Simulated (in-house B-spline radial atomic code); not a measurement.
Db³⁵⁺: many-body perturbation calculation

System: Db³⁵⁺, core [Xe] 4f14.
Method: configuration interaction of two valence electrons with many-body perturbation theory for the core (screened one- and two-electron correlation potentials), Breit and QED, no-pair Dirac, B-spline basis (in-house B-spline radial atomic code).

### Input
```
basis_form = 3
Z = 105
core_configuration = [Xe] 4f14
rms_radius = 5.959947587995139
mass_number = 268
speed_of_light = 137.035999084
box_radius = 2.432
lmax = 6
intervals = 56
virtual_cutoff = 22050.0
```

The run was one of a batch that the task file lists, launched with:
```bash
python <driver script> task.json out
```

The program writes its results to a structured record and prints no log; tables and figures of this report are taken from that record.

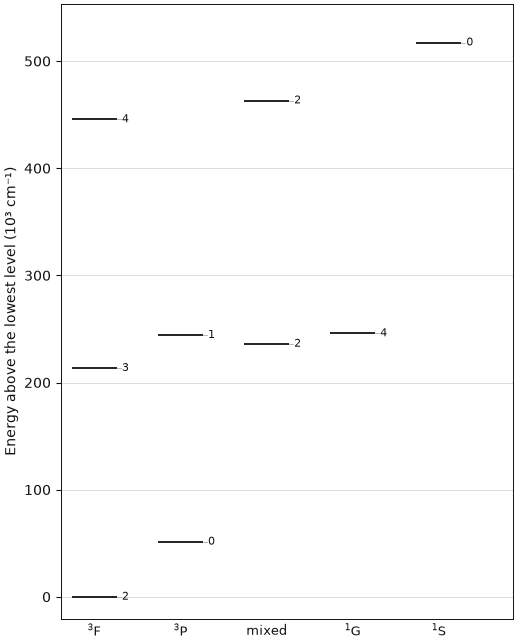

Levels of Db³⁵⁺, two electrons outside the core [Xe] 4f¹⁴. CI+MBPT: configuration interaction in the frozen-core Dirac–Hartree–Fock potential with screened core-valence correlation, Breit and QED terms; computed with a B-spline radial code. The lowest level is 5d² ³F₂. The first excited level, 5d² ³P₀, lies at 51,300 cm⁻¹. The ground term spreads over 446,000 cm⁻¹ in the order J = 2, 3, 4, a normal multiplet. All levels drawn have even parity, so no electric dipole line joins them. The ionisation energy is 1170 eV, against 1168 eV from CI without core-valence correlation and a tabulated theoretical value of 1168 eV.

| Level | E (cm⁻¹) |
| --- | --- |
| 5d² ³F₂ | 0 |
| 5d² ³P₀ | 51,340 |
| 5d² ³F₃ | 213,400 |
| 5d² J = 2 (even, mixed, level 4) | 236,100 |
| 5d² ³P₁ | 244,200 |
| 5d² ¹G₄ | 245,800 |
| 5d² ³F₄ | 445,600 |
| 5d² J = 2 (even, mixed, level 8) | 463,200 |
| 5d² ¹S₀ | 517,200 |

### Key numbers

- outcome: converged
- hardware: 1 CPU thread, shared host
- wall time: 2.7 min

### Notes

Caveats: configuration taken from the isoelectronic series.
